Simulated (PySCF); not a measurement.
## Electronic structure of C₅H₁₀O₂Si in real space

```xyz
18

C     2.6915    0.6249    0.4942
C     1.5110    0.7299   -0.0928
C     0.5382   -0.3749   -0.2604
C    -0.3141   -0.3174   -1.5519
C    -1.7420   -0.4234   -0.9693
Si   -1.0675   -0.3033    0.8059
O    -1.3319    1.0446    1.6916
O    -1.3988   -1.5358    1.8029
H     3.0481   -0.3178    0.8752
H     3.3462    1.4702    0.6234
H     1.1842    1.6950   -0.4642
H     1.0590   -1.3283   -0.1720
H    -0.0791   -1.1251   -2.2420
H    -0.1662    0.6277   -2.0737
H    -2.4096    0.3626   -1.3163
H    -2.2134   -1.3714   -1.2135
H    -1.1441    1.9020    1.3195
H    -1.5203   -1.3532    2.7318
```

Geometry: GFN2-xTB.

All numbers below come from PySCF 2.14.0, PBE0/pcSseg-1, SCF density, gas phase, non-relativistic.

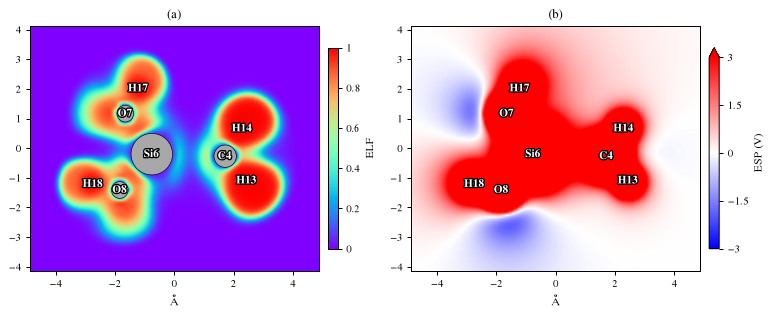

Figure 1. (a) electron localisation function; (b) molecular electrostatic potential on the plane of atoms H13, C4 and H14. Grey discs cover the atomic cores in the ELF map.

Question: What do the fields say about this system?

Answer:
- The section cuts through C, Si, O and H sites.
- Si–O (1.62 Å): the ELF peaks at about 0.85 between the atoms, as expected for a short, strongly polar bond.
- O–H (0.95 Å): the ELF climbs to about 1 towards the hydrogen, as it does in any bond to H (an ordinary covalent bond to hydrogen).
- C–H (1.09 Å): the ELF climbs to about 1 towards the hydrogen: an ordinary covalent bond to hydrogen.
- The ELF also peaks beside O8 and O7, away from the bonds: lone-pair regions.
- In this plane, outside the dense part of the molecule, the potential is most negative (−1.9 V) near O8.

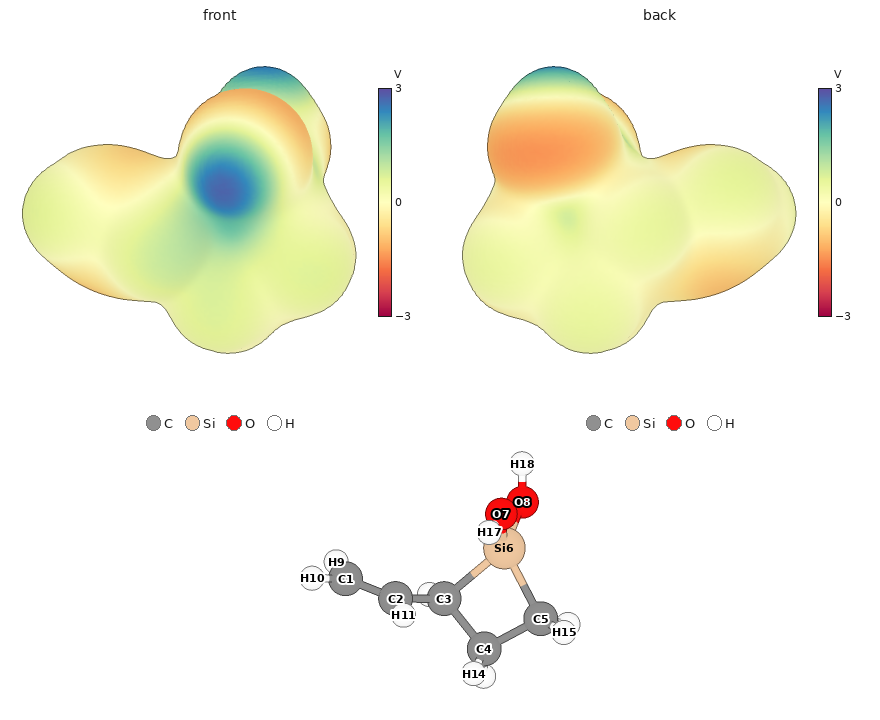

Figure 2. The electrostatic potential painted on the density surface at 0.002 e/bohr³, seen from the front and from behind; the colour scale runs from red (negative) to blue (positive). The bare structure is drawn below in the same view.

Question: Describe the electrostatic potential map.

Answer: The most negative region (about −1.4 V) lies over O8, the most positive (about +2.6 V) over H17. O8 is a likely acceptor of a hydrogen bond.

Timing: the PBE0/pcSseg-1 NMR shielding run behind this (18 atoms in its input) took 68 s of wall time on one thread of Arm Neoverse N1, with a peak memory of 0.86 GiB. The host was shared with other jobs, which can slow a run.
